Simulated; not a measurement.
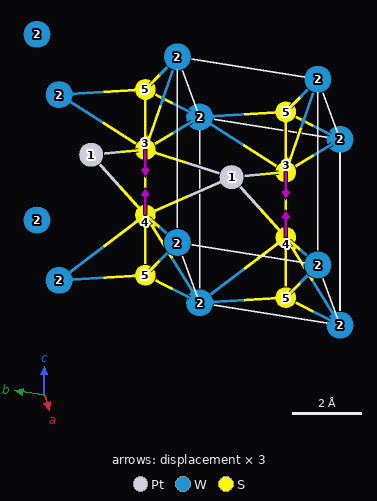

A relaxation of a crystal of PtWS$_{3}$ (a generated structure, set up in P-6m2) (coarse preliminary run). The starting structure is drawn; purple arrows show the displacements (the part carried along by the change of the cell is left out), 3 times their true length.

Style: ball-and-stick. Shown: the cell of the calculation, repeated 1 × 2 × 1 with one cell outlined, from a free direction.

Level of theory: DFT PBE, scalar-relativistic, plane waves, PAW. (plane-wave cutoff 420 eV; k-point mesh 6 × 6 × 4; occupations gaussian; smearing width 0.1 eV; no spin polarisation; cell and atoms relaxed; force threshold 0.04 eV/Å; at most 70 steps)

Q: Which element moves most?

A: Sulfur: up to 0.30 Å, against 0.00 Å for platinum.

Q: What did the optimiser do to the structure, and how much energy did it gain?

A: After 11 accepted moves (14 points after the start) the energy has fallen by 5.528 eV per cell of the calculation. The largest force component goes from 2.4 to 0.018 eV/Å. Pressure: 2.38 GPa at the start and −0.04 GPa at the end. The line search rejected the trial step at point 7 of the run. The SCF was repeated twice at an unchanged geometry on a basis and grid sized afresh for the cell, which shifted the energy by 0.172 eV per cell of the calculation at most. The largest moves relative to the cell, 0.30 Å, are those of S3 and S4. S4 goes along +c. Pt and W stay in place. Cell: a = b 4.404 → 3.826 Å (−13.1 %), c 5.919 → 8.461 Å (+43.0 %). Volume +7.9 %. Some distances before and after: S3–S5 1.918 → 3.043 Å, W2–S3 3.185 → 3.760 Å, W2–S5 2.543 → 2.209 Å, S3–S4 2.082 → 2.376 Å. Bonds break, among them: S3–S5 (1.92 → 3.04 Å), S4–S5 (1.92 → 3.04 Å). Bond angles that change, for instance: Pt1–S3–Pt1 106.5° → 99.4°, S3–Pt1–S3 106.5° → 99.4°, Pt1–S3–S4 67.7° → 61.7°. The space group stays P-6m2 (No. 187). Cost: 2.5 min on 1 thread of Intel(R) Xeon(R) Processor @ 2.50GHz (Skylake/Cascade Lake) (shared host), peak memory 0.41 GiB.
